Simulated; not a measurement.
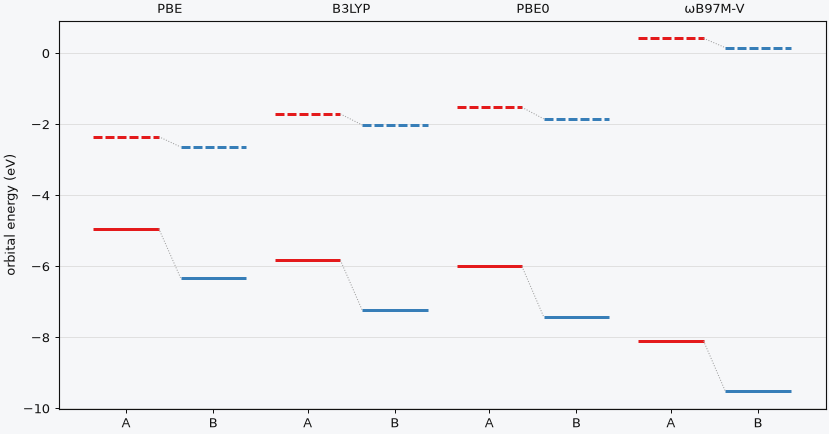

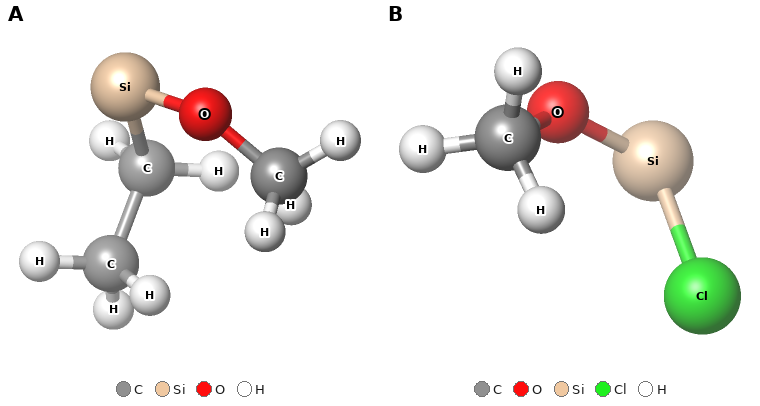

One change: A, C₃H₈OSi (SMILES CC[Si]OC), becomes B, CH₃ClOSi (SMILES CO[Si]Cl). C₂H₅ on Si is replaced by Cl. HOMO (solid) and LUMO (dashed) computed in def2-TZVPP at PBE0-D4/def2-TZVP geometries, both minima by their frequencies, gas phase. Empty levels above zero depend strongly on the basis.

What does the change do to HOMO and LUMO?

Answer. PBE: the HOMO falls by 1.39 eV, the LUMO falls by 0.29 eV, and the separation goes from 2.59 to 3.68 eV. B3LYP: the HOMO falls by 1.40 eV, the LUMO falls by 0.31 eV, and the separation goes from 4.12 to 5.21 eV. PBE0: the HOMO falls by 1.42 eV, the LUMO falls by 0.33 eV, and the separation goes from 4.48 to 5.58 eV. ωB97M-V: the HOMO falls by 1.42 eV, the LUMO falls by 0.26 eV, and the separation goes from 8.52 to 9.68 eV.

Do the functionals agree on the effect?

Answer. They agree on the direction for both levels; the HOMO shift lies between −1.42 and −1.39 eV and the LUMO shift between −0.33 and −0.26 eV, while the separations themselves differ by up to 6.0 eV between functionals.

Known limits of this run: one conformer of each flexible molecule.
